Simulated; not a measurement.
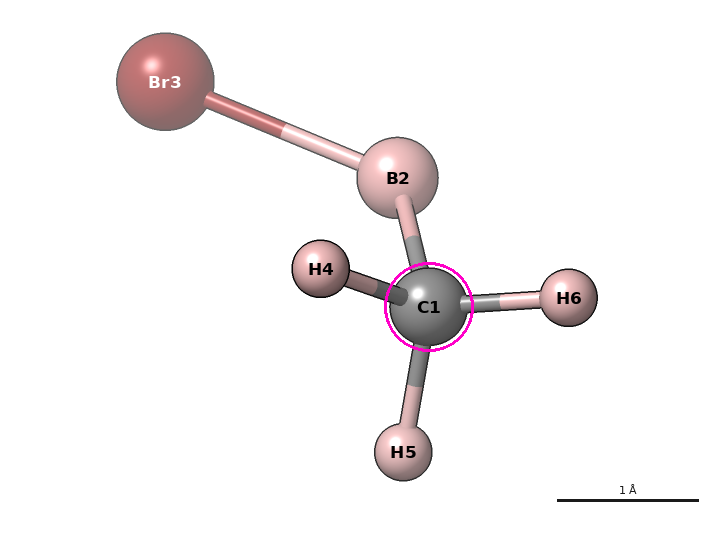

Source: calculation with the program.

Orthographic view. Depth is shown by fading: the farther an atom, the more it takes the colour of the background. Charge 0, doublet. Geometry: relaxed with PBE0-D4/def2-TZVP with one coordinate held away from its value at the minimum.

> Name the neighbours of the circled atom.

The circled atom is C1; it is bonded to B2, H4, H5, H6.

> Of C1 and B2, which is nearer the viewer?

C1; the bond to B2 points away from the viewer, so it looks shorter than its 1.54 Å.

> Which two atoms are farthest apart in space?

Br3 and H6, 3.96 Å.

> Which atom is farthest from the viewer?

Br3, 1.5 Å behind the mean position.

The run behind this (6 atoms in its input) took 8.5 s on 4 threads (processor not recorded). The program was a development build.
